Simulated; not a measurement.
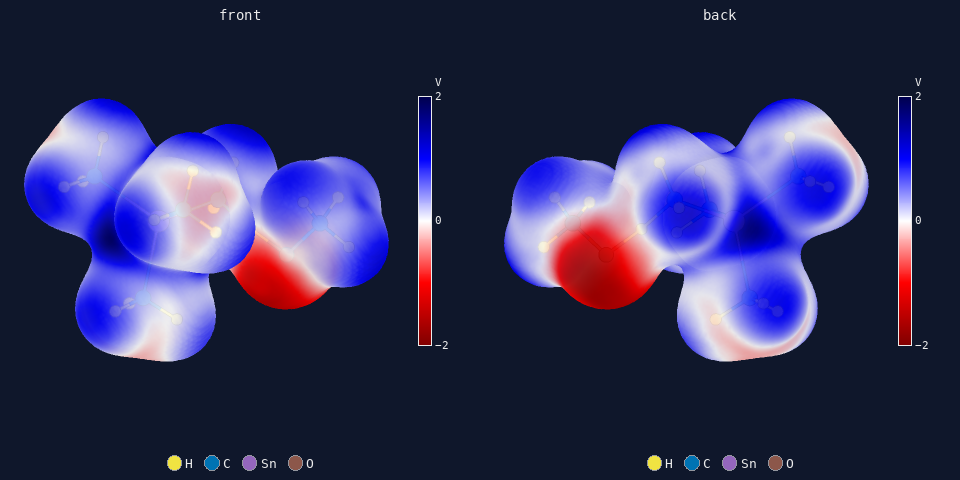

C$_{5}$H$_{15}$OSn (doublet). The electrostatic potential painted on the density surface at 0.004 e/bohr³, seen from the front and from behind; the colour scale runs from red (negative) to blue (positive).

A transition-state structure; geometry: PBE0-D4/def2-TZVP; core potentials replace the inner electrons of Sn.

Level of theory: UKS PBE0-D4/def2-TZVPP.

Input file:

```
crystal:
  periodic: [false, false, false]
  atoms:
    - {symbol: H, position_ang: [0.272056, -1.301425, 1.148402]}
    - {symbol: C, position_ang: [-0.418879, -1.511108, 0.120473]}
    - {symbol: Sn, position_ang: [-0.696549, 0.501777, -0.562897]}
    - {symbol: C, position_ang: [-1.868537, 0.489850, -2.364934]}
    - {symbol: C, position_ang: [-1.694464, 1.593564, 0.983999]}
    - {symbol: C, position_ang: [1.245583, 1.325984, -0.937726]}
    - {symbol: O, position_ang: [1.057948, -1.142826, 2.115356]}
    - {symbol: C, position_ang: [2.297029, -1.649982, 1.748961]}
    - {symbol: H, position_ang: [-1.301293, -2.036556, 0.485764]}
    - {symbol: H, position_ang: [0.184507, -2.159927, -0.514708]}
    - {symbol: H, position_ang: [-2.845277, 0.042413, -2.176911]}
    - {symbol: H, position_ang: [-2.013150, 1.511409, -2.720249]}
    - {symbol: H, position_ang: [-1.362406, -0.083933, -3.142297]}
    - {symbol: H, position_ang: [-2.695925, 1.193272, 1.147956]}
    - {symbol: H, position_ang: [-1.125327, 1.506515, 1.909944]}
    - {symbol: H, position_ang: [-1.778157, 2.647719, 0.717176]}
    - {symbol: H, position_ang: [1.770609, 0.739906, -1.693090]}
    - {symbol: H, position_ang: [1.164058, 2.354752, -1.290773]}
    - {symbol: H, position_ang: [1.827695, 1.316808, -0.015571]}
    - {symbol: H, position_ang: [2.976459, -1.434420, 2.584443]}
    - {symbol: H, position_ang: [2.714324, -1.165806, 0.855232]}
    - {symbol: H, position_ang: [2.289695, -2.738186, 1.601352]}
basis:
  gaussian: {orbitals: def2-TZVPP}
magnetization: {spin_polarized: true, initial_magnetization: 1}
hamiltonian: {xc: pbe0, dispersion: d4}
output: {orbitals: {seedname: orbitals}}
```

Run with:

```sh
dft run in.yaml --threads 11 --pin off --events-out ev --progress --plain --max-ram 174080MiB --backend cuda --devices 0, --max-vram 75GiB
```

Question: Describe the electrostatic potential map.

Answer: The most negative region (about −1.7 V) lies over O7, the most positive (about +1.7 V) over Sn3. O7 is a likely acceptor of a hydrogen bond.

The PBE0-D4/def2-TZVPP run behind this (22 atoms in its input) took 5.5 s on one NVIDIA H100 GPU, with 11 threads of AMD EPYC 7R13. The host was shared, and the program was a development build.
